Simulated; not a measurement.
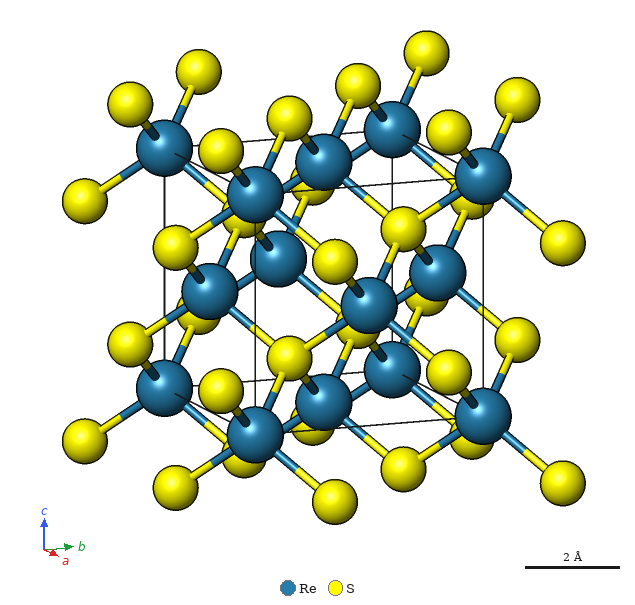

Shown here is a ball-and-stick view of the crystal, taken slightly off an axis. The frame is the conventional unit cell; atoms at its boundary are shown with their periodic copies. The first bonded neighbours in the surrounding cells are also shown.

ReS, zinc blende (sphalerite type), space group F-43m (No. 216), a = 5.237 Å, b = 5.237 Å, c = 5.237 Å, α = 90.00°, β = 90.00°, γ = 90.00°. The initial geometry was a structure type filled with these elements by a generator (whether the compound takes this form wasn't checked). Earlier steps of the study, as a rule a relaxation of our own, may have changed the cell and positions, so they can lie some per cent off the listed ones. It went into a calculation with the program.

This one geometry was computed with an electronic-structure code (DFT, plane waves, PAW) at five levels of theory: r2SCAN, PBE with spin-orbit coupling, PBE, PBEsol and LDA.

Question: Which level gives the highest pressure at this volume, and what does that say about its equilibrium volume?

Answer: Highest: PBE with spin-orbit coupling (0.6 GPa), which points to the largest equilibrium volume. Lowest, with the smallest volume: LDA (-8.5 GPa). Levels within 0.5 GPa of each other can't be told apart.

Question: How does the band gap change with the level of theory?

Answer: All levels give a metal.

Question: Collect the results in a table.

Answer:
| level | cutoff (eV) | k-mesh of the run's cell | gap (eV) | pressure (GPa) |
| --- | --- | --- | --- | --- |
| r2SCAN | 500 | 12×12×12 | metal | -2.8 |
| PBE with spin-orbit coupling | 420 | 12×12×12 | metal | 0.6 |
| PBE | 420 | 12×12×12 | metal | 0.0 |
| PBEsol | 420 | 12×12×12 | metal | -5.5 |
| LDA | 420 | 12×12×12 | metal | -8.5 |

Gaps are taken on the k-mesh, the band path or extra points of each run.

Wall-clock times with 2 atoms in the input: PBE single point, 1.6 s; LDA single point, 3.9 s; PBEsol single point, 4 s; r2SCAN single point, 24 s; PBE single point with spin-orbit coupling, 82 s. They ran on 2 threads of Arm Neoverse V2. Launch command: `dft run input.yaml --threads 2 --pin off --max-ram 2662MiB --backend cpu --events-out ev --progress --plain --runs-dir out`. This isn't a like-for-like benchmark. The hosts were shared with other jobs. The program was a development build.
